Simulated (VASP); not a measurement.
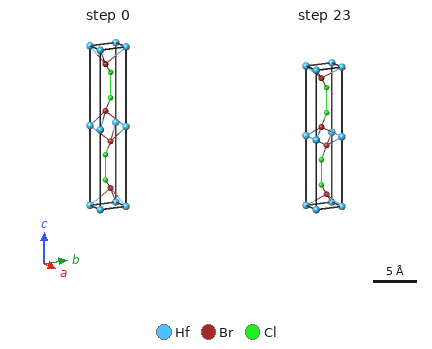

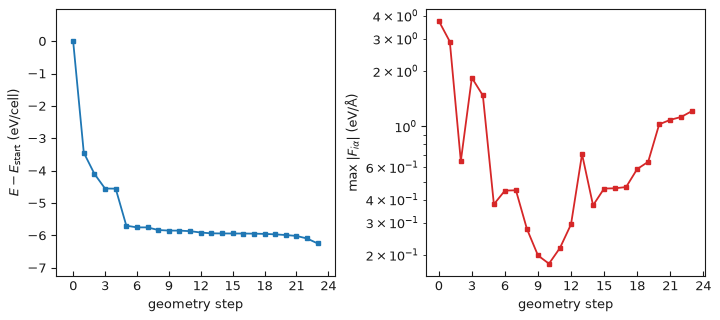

First and last geometry of a relaxation of a crystal of HfBr2Cl2 (a generated structure, set up in P6_3/mmc), with the history of the run. The picture is a ball-and-stick view of the cell of the calculation, seen slightly off an axis.

The run lets cell and atoms move.

The calculation used Kohn-Sham DFT of a periodic cell, PBE, VASP PAW PBE potentials, recommended (VASP 6.6.1).

Input
```
PREC     = Normal         # precision mode
ENCUT    = 520            # plane-wave cutoff, eV
EDIFF    = 1E-4           # SCF threshold, eV
ISMEAR   = 0              # smearing method
SIGMA    = 0.15           # smearing width, eV
LREAL    = Auto         
LASPH    = T              # aspherical terms in the spheres
NELM     = 60             # most SCF steps
ALGO     = Fast           # electronic algorithm
ISIF     = 3              # what is computed and relaxed
LWAVE    = F              # write WAVECAR
LCHARG   = F              # write CHGCAR
GGA      = PE             # functional
IBRION   = 2              # ionic algorithm
NSW      = 24             # ionic steps
EDIFFG   = -0.08          # ionic threshold
```

Command:
```bash
cat potpaw_PBE.64/Hf_pv/POTCAR potpaw_PBE.64/Br/POTCAR potpaw_PBE.64/Cl/POTCAR > POTCAR
mpirun -np 1 vasp_std > vasp.out
```

> What do the curves and the structures tell?

The relaxation stopped without meeting its thresholds, so the last structure isn't shown to be converged. The energy falls by 6.249 eV per cell of the calculation in 23 geometry steps. The largest force component goes from 3.8 to 1.2 eV/Å. The pressure goes from −4.13 to 2.26 GPa. The largest moves relative to the cell, 0.47 Å, are those of Br atoms. Largest moves by element: Br 0.47 Å, Cl 0.18 Å. Hf stays in place. Cell: a = b 4.350 → 4.344 Å (−0.1 %), c 18.828 → 16.443 Å (−12.7 %). Volume −12.9 %. Near-neighbour distances that change, for instance: Br–Hf 3.176 → 2.791 Å, Br–Cl 2.814 → 2.874 Å, Cl–Cl 2.988 → 2.964 Å. Bond angles that change, for instance: Hf–Br–Hf 86.5° → 102.2°, Br–Hf–Br 93.5° → 77.8°, Br–Hf–Br 86.5° → 102.2°. The space group stays P6_3/mmc (No. 194). The volume changes by over a tenth within one run on a fixed set of plane waves, so the end point should be relaxed again from the new cell. It ran on 1 thread of Intel(R) Xeon(R) Platinum 8375C CPU @ 2.90GHz (Ice Lake) (shared host).

```
step  E − E(0), meV/atom  largest force component, eV/Å  pressure, GPa  volume, Å³/atom
   0                0.00                         3.7503          -4.13           30.855
   1             -344.43                         2.8943          -1.37           27.414
   2             -409.89                         0.6479          11.50           23.181
   3             -455.29                         1.8396           4.83           24.808
   4             -455.54                         1.4743           5.88           24.476
   5             -569.92                         0.3774           1.27           26.967
   6             -575.22                         0.4481           0.56           27.680
   7             -575.24                         0.4497           0.20           27.831
   8             -583.37                         0.2770           0.17           28.012
   9             -585.11                         0.1990          -0.10           28.127
  10             -585.22                         0.1794          -0.17           28.155
  11             -586.90                         0.2187          -0.01           28.000
  12             -591.07                         0.2937           0.80           27.539
  13             -593.64                         0.7072           2.88           26.624
  14             -593.95                         0.3725           2.18           26.972
  15             -594.08                         0.4596           2.49           26.845
  16             -594.21                         0.4612           2.41           26.840
  17             -594.58                         0.4685           2.40           26.823
  18             -595.33                         0.5863           2.45           26.790
  19             -596.74                         0.6425           2.65           26.723
  20             -598.89                         1.0270           3.29           26.589
  21             -601.59                         1.0862           3.14           26.618
  22             -609.55                         1.1266           2.64           26.705
  23             -624.87                         1.2150           2.26           26.874
```

The PBE cell relaxation behind this (10 atoms in its input) lasted 6.6 min of wall time on one MPI rank of Intel Xeon Platinum 8375C (Ice Lake). The machine was shared, so the time is rough.
